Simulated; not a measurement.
Run report: BH2, geometry relaxation

System: BH2, multiplicity 2.
Method: wB97X-V/def2-SVP, UKS.

Figures and captions count atoms from 1; the log counts them from 0 in places.

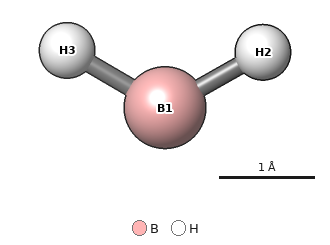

Fig. 1: The input geometry (ball-and-stick view, seen on its broad side; atoms are numbered from 1 in the order of the input).

### The input
```yaml
crystal:
  periodic: [false, false, false]
  atoms:
    - {symbol: B, position_ang: [0.013900, -0.015100, -0.005100]}
    - {symbol: H, position_ang: [0.982200, 0.381700, 0.568800]}
    - {symbol: H, position_ang: [-0.276200, -1.171800, 0.043000]}
basis:
  gaussian: {orbitals: def2-SVP}
magnetization: {spin_polarized: true, initial_magnetization: 1}
hamiltonian: {xc: {name: wB97X-V}}
relax: {}
```

Run on 1 thread of Arm Neoverse V1, 24 GiB of memory available, shared host.

Launched with:
```bash
dft run run.yaml --threads 1 --pin off --max-ram 3480MiB --events-out events.jsonl --progress --plain --runs-dir runs
```

### The program's output
```
The last accepted step is kept in runs//last_step.txt (removed where the run ends without a failure and the disk answers)
Functional definition: wB97X-V
  name "wB97X-V"
  parameter omega = 0.3/bohr
  parameter cx = 0.167
  parameter cx1 = 0.603
  parameter cx2 = 1.194
  parameter css0 = 0.556
  parameter css1 = -0.257
  parameter cos0 = 1.219
  parameter cos1 = -1.850
  parameter b = 6.0
  parameter c = 0.01
  exchange = spin_sum(e_x_unif_sr(omega)*poly(b97_u_x, 1 - cx, cx1, cx2)) + cx*exact_x_sr(omega) + exact_x_lr(omega)
  correlation = spin_sum(e_c_pw_same_spin*poly(b97_u_same, css0, css1))
      + integral(e_c_pw_opposite_spin*poly(b97_u_opposite, cos0, cos1)) + vv10(b, c)
271 factors; integrals over basis functions are off by at most 4.0e-4 eV
88 factors; integrals over basis functions are off by at most 2.1e-6 eV
mean field evaluation 1: about -704.4493 eV, gradient 4.4e0 eV
mean field evaluation 2: about -704.6469 eV, gradient 1.2e0 eV
mean field evaluation 4: about -704.6735 eV, gradient 3.0e-1 eV
mean field evaluation 8: about -704.6755 eV, gradient 4.7e-3 eV
mean field evaluation 16: about -703.9068 eV, gradient 2.8e0 eV
mean field -704.67552137 eV, -25.8963477642 hartree, gradient 2.9e-5 eV, S^2 0.750738; 1 other end points of the search recorded, 0 dependent functions left out
the calculation of the forces begins
reference -704.67552106 eV, -25.8963477529 hartree; 4, 3 occupied and 20, 21 virtual orbitals, 271 factors
relax step   1: F+E_penalty+E_count = -704.67552137 eV  Δ(F+E_penalty+E_count) = +0.000e0 eV  max|allowed force component| = 4.713e-1 eV/Å  Δτ_max = 0.0000 Å  (31 SCF iters, accepted)
these checks for a lower state are left out or cut short: starts, cluster_reference, orbital_swaps, neighbouring_geometries, increment
271 factors; integrals over basis functions are off by at most 4.5e-4 eV
88 factors; integrals over basis functions are off by at most 2.4e-6 eV
mean field -704.71351649 eV, -25.8977440590 hartree, gradient 6.6e-5 eV, S^2 0.750816; 0 other end points of the search recorded, 0 dependent functions left out
the calculation of the forces begins
reference -704.71351620 eV, -25.8977440482 hartree; 4, 3 occupied and 20, 21 virtual orbitals, 271 factors
relax step   2: F+E_penalty+E_count = -704.71351649 eV  Δ(F+E_penalty+E_count) = -3.800e-2 eV  max|allowed force component| = 6.455e-2 eV/Å  Δτ_max = 0.0582 Å  (25 SCF iters, accepted)
these checks for a lower state are left out or cut short: starts, cluster_reference, orbital_swaps, neighbouring_geometries, increment
271 factors; integrals over basis functions are off by at most 4.5e-4 eV
88 factors; integrals over basis functions are off by at most 2.4e-6 eV
mean field -704.71395562 eV, -25.8977601968 hartree, gradient 1.9e-5 eV, S^2 0.750831; 0 other end points of the search recorded, 0 dependent functions left out
the calculation of the forces begins
reference -704.71395533 eV, -25.8977601862 hartree; 4, 3 occupied and 20, 21 virtual orbitals, 271 factors
relax step   3: F+E_penalty+E_count = -704.71395562 eV  Δ(F+E_penalty+E_count) = -4.391e-4 eV  max|allowed force component| = 1.989e-2 eV/Å  Δτ_max = 0.0059 Å  (22 SCF iters, accepted)
these checks for a lower state are left out or cut short: starts, cluster_reference, orbital_swaps, neighbouring_geometries, increment
271 factors; integrals over basis functions are off by at most 4.4e-4 eV
88 factors; integrals over basis functions are off by at most 2.4e-6 eV
mean field evaluation 32: about -704.7140 eV, gradient 3.1e-2 eV
mean field -704.71397871 eV, -25.8977610451 hartree, gradient 4.2e-5 eV, S^2 0.750833; 0 other end points of the search recorded, 0 dependent functions left out
the calculation of the forces begins
reference -704.71397842 eV, -25.8977610345 hartree; 4, 3 occupied and 20, 21 virtual orbitals, 271 factors
relax step   4: F+E_penalty+E_count = -704.71397871 eV  Δ(F+E_penalty+E_count) = -2.308e-5 eV  max|allowed force component| = 7.014e-4 eV/Å  Δτ_max = 0.0011 Å  (20 SCF iters, accepted)
```

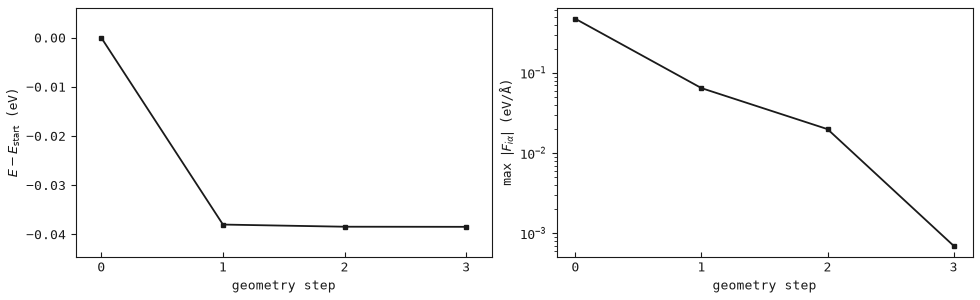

Fig. 2: Progress of the relaxation, step by step (the first geometry is step 0 here and step 1 in the log).

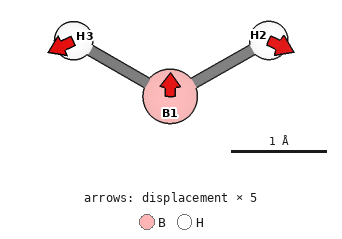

Fig. 3: The starting structure with the displacements as red arrows, magnified 5 times (ball-and-stick view, seen at a tilt). The two geometries are laid on each other by the best rigid fit. The largest moves after the best rigid fit, 0.062 Å, are those of H2 and H3. By element the largest moves are H 0.062 Å, B 0.053 Å. Among the contacts that change: B1–H2 1.193 → 1.206 Å. Among the angles that change: H2–B1–H3 120.0° → 129.2°. The energy falls by 0.038 eV in 3 geometry steps. Largest force component: 0.47 eV/Å at the start, 0.0007 eV/Å at the end. (Atoms are counted from 1 in the order of the input.)

```
271 factors; integrals over basis functions are off by at most 4.4e-4 eV
88 factors; integrals over basis functions are off by at most 2.4e-6 eV
mean field -704.71397871 eV, -25.8977610451 hartree, gradient 4.2e-5 eV, S^2 0.750833; 2 other end points of the search recorded, 0 dependent functions left out
the calculation of the forces begins
reference -704.71397842 eV, -25.8977610345 hartree; 4, 3 occupied and 20, 21 virtual orbitals, 271 factors
Total energy: -704.71397842 eV, -25.8977610345 hartree
Atom 0 at     0.043820    -0.048624     0.022341 Å, force     0.000311    -0.000349     0.000286 eV/Å
Atom 1 at     1.001227     0.440420     0.569281 Å, force    -0.000583    -0.000352    -0.000321 eV/Å
Atom 2 at    -0.325148    -1.196996     0.015079 Å, force     0.000271     0.000701     0.000036 eV/Å
Dipole moment:     0.064043    -0.071757     0.058736 e Å
```

### Trajectory as extended XYZ (Å, eV, eV/Å), 4 frames, from step=1 to step=4
```
3
Properties=species:S:1:pos:R:3:forces:R:3 step=1 energy=-704.67552
B     0.0139   -0.0151   -0.0051    0.1209  -0.1355   0.1109
H     0.9822    0.3817    0.5688    0.2664   0.4713   0.0811
H    -0.2762   -1.1718    0.0430   -0.3874  -0.3358  -0.1920
3
Properties=species:S:1:pos:R:3:forces:R:3 step=2 energy=-704.71352
B     0.0398   -0.0441    0.0187    0.0576  -0.0646   0.0528
H     1.0019    0.4365    0.5705   -0.0485   0.0080  -0.0346
H    -0.3218   -1.1975    0.0175   -0.0091   0.0566  -0.0182
3
Properties=species:S:1:pos:R:3:forces:R:3 step=3 energy=-704.71396
B     0.0432   -0.0479    0.0218    0.0136  -0.0152   0.0124
H     1.0016    0.4402    0.5696   -0.0167  -0.0047  -0.0104
H    -0.3249   -1.1975    0.0153    0.0032   0.0199  -0.0021
3
Properties=species:S:1:pos:R:3:forces:R:3 step=4 energy=-704.71398
B     0.0438   -0.0486    0.0223    0.0003  -0.0003   0.0003
H     1.0012    0.4404    0.5693   -0.0006  -0.0004  -0.0003
H    -0.3251   -1.1970    0.0151    0.0003   0.0007   0.0000
```

### Summary

- outcome: converged
- total energy: −25.897761 hartree
- basis functions: 24
- largest force: 0.001 eV/Å
- ⟨S²⟩: 0.751
- SCF solution under orbital rotations: stable
- dipole moment: 0.54 D
- wall time: 6.3 s
- peak memory: 0.11 GiB
